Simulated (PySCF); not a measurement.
## EPR calculation of C$_{4}$H$_{8}$ (charge +1)

System: C$_{4}$H$_{8}$, charge +1, multiplicity 2, SMILES [CH2][CH+]CC.
Method: UKS B3LYP, pcH-1 on C H, non-relativistic, mean-field spin-orbit, GIAO (PySCF 2.14.0).

It belongs to a series of runs on one base structure; here: X = H replaced by C2H5.

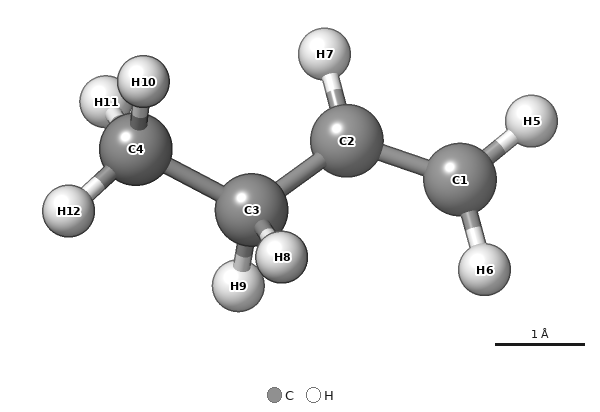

*The structure (ball-and-stick view, seen at a tilt; atoms are numbered from 1 in the order of the input).*

Input
```
{"job": {"kind": "epr", "basis": "pcH-1"}, "charge": 1, "multiplicity": 2}
C      2.005602     0.508354    -0.255948
C      0.657401     0.517853    -0.389885
C     -0.212275    -0.488507     0.227973
C     -1.687178    -0.235015     0.200861
H      2.607708     1.354751    -0.553812
H      2.540283    -0.331197     0.166567
H      0.179896     1.308970    -0.959075
H      0.134331    -0.769019     1.237154
H      0.009188    -1.426834    -0.326806
H     -1.955358     0.606494     0.851515
H     -2.036471     0.049393    -0.793873
H     -2.241930    -1.095927     0.569301
```

The first line tells a small driver script what to run in PySCF; the rest is the geometry in Å.

Command:
```bash
OMP_NUM_THREADS=1 python <driver script> task.json out
```

The program's output
```
UKS, coarse grid
  cycle   1  E = -156.86555186  |g| = 2.20e-01
  cycle   2  E = -156.82486497  |g| = 3.32e-01
  cycle   3  E = -156.88979110  |g| = 5.49e-02
  cycle   4  E = -156.89136871  |g| = 2.25e-02
  cycle   5  E = -156.89162914  |g| = 5.32e-03
  cycle   6  E = -156.89164627  |g| = 2.50e-03
  cycle   7  E = -156.89165096  |g| = 8.19e-04
UKS, final grid
  cycle   1  E = -156.89165779  |g| = 1.04e-03
  cycle   2  E = -156.89165721  |g| = 1.50e-03
  cycle   3  E = -156.89165839  |g| = 1.06e-04
  cycle   4  E = -156.89165840  |g| = 6.49e-05
  cycle   5  E = -156.89165841  |g| = 2.81e-05
E = -156.89165841 Eh   <S^2> = 0.7531 (exact 0.7500)
g shifts (ppm)      1          2          3
  rmc          -134       -134       -134
  gc              1         28         22
  oz_so          57        418       1259
  total         -75        312       1147
hyperfine (MHz)  atom isotope    a_iso     a_fc   dipolar eigenvalues
    0   13C      34.16      34.16    -47.40    -45.08     92.47
    1   13C       4.43       4.43    -27.83    -22.82     50.65
    2   13C     -10.11     -10.11    -11.48     -8.65     20.13
    3   13C      -4.12      -4.12     -2.15     -0.87      3.02
    4    1H     -27.63     -27.63    -22.06     -5.33     27.39
    5    1H     -28.03     -28.03    -20.86     -5.69     26.55
    6    1H      -9.93      -9.93    -13.06     -5.58     18.64
    7    1H     118.50     118.50     -8.17     -3.88     12.05
    8    1H     270.49     270.49     -9.57     -3.20     12.77
    9    1H      53.08      53.08     -2.84     -0.73      3.57
   10    1H      19.48      19.48     -2.62     -0.91      3.53
   11    1H       1.79       1.79     -1.87     -1.55      3.42
```

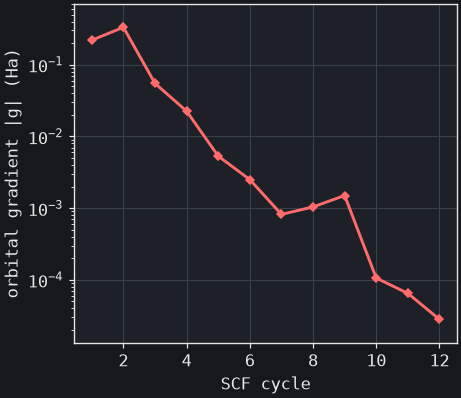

*Convergence of the self-consistent field: orbital gradient |g| against the SCF cycle.*

All cycles printed in the log are drawn one after another.

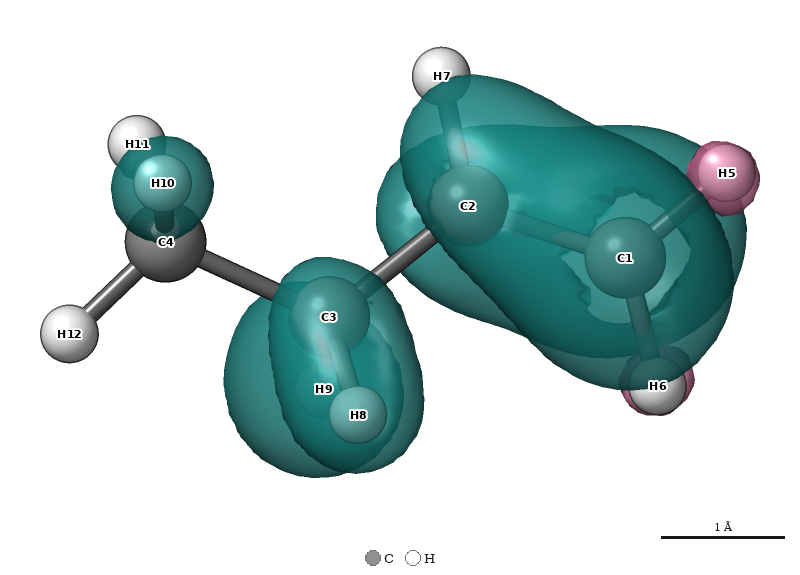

*Isosurfaces of the spin density at +0.015 (teal) and −0.015 e/Å³ (pink), seen face on.*

The unpaired spin (1 electron) lies mostly on C1 (about 0.4), C2 (about 0.3), C3 (about 0.1) and H9 (about 0.1), in electrons by Hirshfeld's partition.

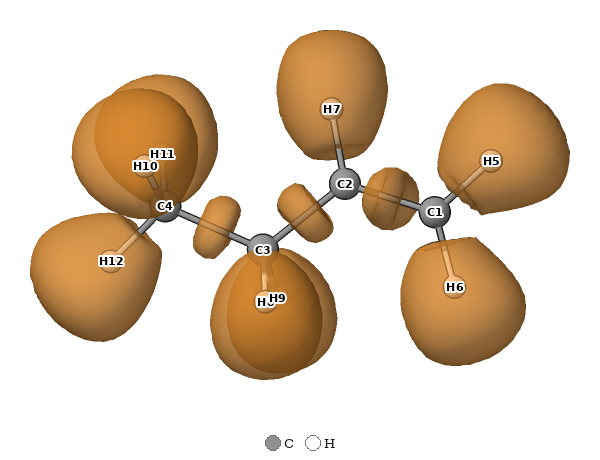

*Isosurface of the ELF at 0.8 (orange), seen face on. Only the valence region is drawn (cores and ρ < 0.01 e/Å³ removed).*

Values along some short contacts: C–C (1.35 Å): the ELF peaks at about 0.95 between the atoms (a double or triple bond). C–H (1.08 Å): the ELF climbs to about 1 towards the hydrogen, as it does in any bond to H (a covalent bond by its length).

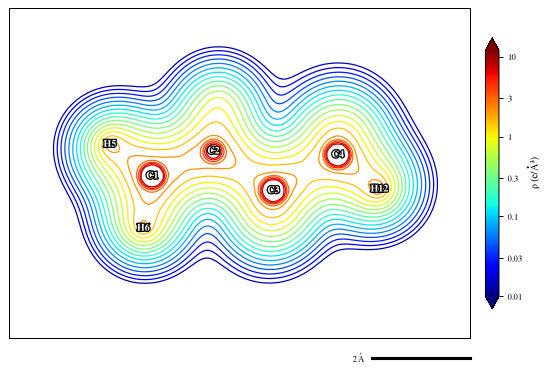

*Electron density on the plane of atoms C3, C4 and H12.*

The section cuts through C and H sites. C–H (1.08 Å): ρ is about 2.2 e/Å³ halfway. C–C (1.47 Å): ρ at the midpoint is about 1.9 e/Å³.

Summary

| quantity | value |
| --- | --- |
| outcome | converged |
| total energy | −156.891658 hartree |
| ⟨S²⟩ | 0.753 |
| isotropic g | 2.0028 |
| hardware | 1 CPU thread, shared host |
| wall time | 17 s |
| peak memory | 0.63 GiB |

Hardware: one thread of Arm Neoverse V1. The machine was shared with other jobs.
